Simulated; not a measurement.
## Electronic structure of C2H8O2Si (SMILES COC(O)[SiH3]) in real space

```xyz
13

C    -1.8933    0.6239   -0.1855
O    -0.8361   -0.2759   -0.4069
C     0.3596    0.0815    0.2251
O     0.9466    1.2446   -0.3092
Si    1.5825   -1.3567   -0.0388
H    -2.7982    0.1705   -0.5892
H    -1.7267    1.5805   -0.6942
H    -2.0370    0.8076    0.8892
H     0.1606    0.2334    1.3016
H     0.5723    2.0217    0.1141
H     0.9821   -2.6106    0.4843
H     1.8767   -1.4938   -1.4858
H     2.8313   -1.0615    0.7100
```

Geometry: PBE0-D4/def2-TZVP.

The calculation used RKS PBE0-D4/def2-TZVPP.

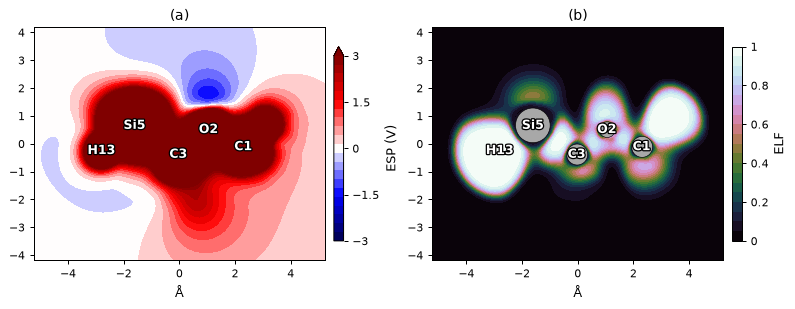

Figure 1. (a) molecular electrostatic potential; (b) electron localisation function on the plane of atoms O2, C3 and Si5. Grey discs cover the atomic cores in the ELF map.

### What does the map show?

The plane passes through C, O, Si and H nuclei.
C–O (1.40 Å): the ELF peaks at about 0.85 between the atoms; a shared but strongly polarised pair.
C–Si (1.91 Å): the ELF peaks at about 1 between the atoms (localised, covalent bonding).
Si–H (1.49 Å): the ELF climbs to about 1 towards the hydrogen, as it does in any bond to H.
The ELF also peaks beside O2, away from the bonds: lone-pair regions.
In this plane, outside the dense part of the molecule, the potential is most negative (−1.5 V) near O2.

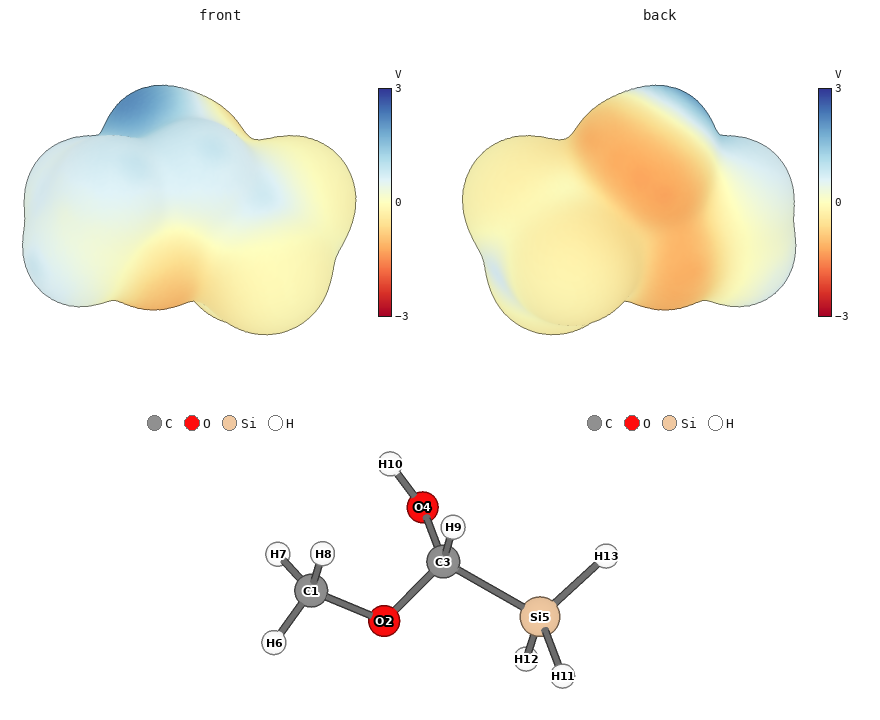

Figure 2. The electrostatic potential painted on the density surface at 0.001 e/bohr³, seen from the front and from behind; the colour scale runs from red (negative) to blue (positive). The bare structure is drawn below in the same view.

### Describe the electrostatic potential map.

The most negative region (about −1.2 V, or −28 kcal/mol for a unit charge) lies over O4, the most positive (about +2.0 V, or +46 kcal/mol for a unit charge) over H10. O4 is a likely acceptor of a hydrogen bond.

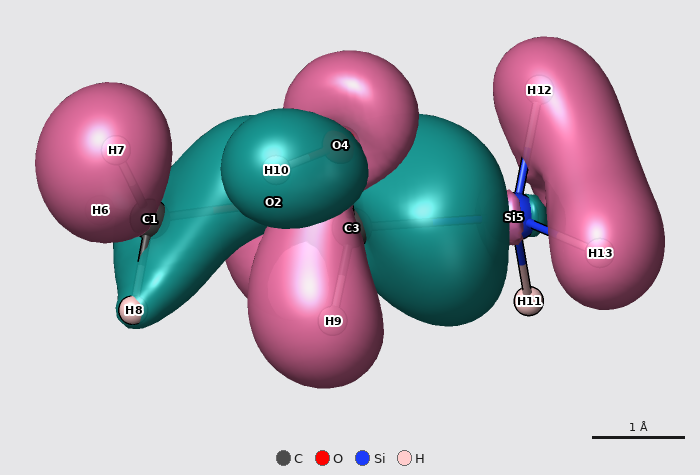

Figure 3. The HOMO−1 at ±0.08 Å⁻³ᐟ² (teal and pink are the two phases), seen from one side.

### What is the character of this orbital?

Its weight (Hirshfeld) is mainly on O2 (about 25 %), C3 (about 25 %), Si5 (about 15 %), O4 (about 10 %) and C1 (about 5 %). Its energy is −8.49 eV.

Timing: the PBE0-D4/def2-TZVPP single point behind this (13 atoms in its input) took 3.2 s on 4 threads of Arm Neoverse V2. The command was `dft run in.yaml --threads 4 --pin off --events-out ev --progress --plain --max-ram 10444MiB`. The host was shared, so the time is rough. The program was a development build.
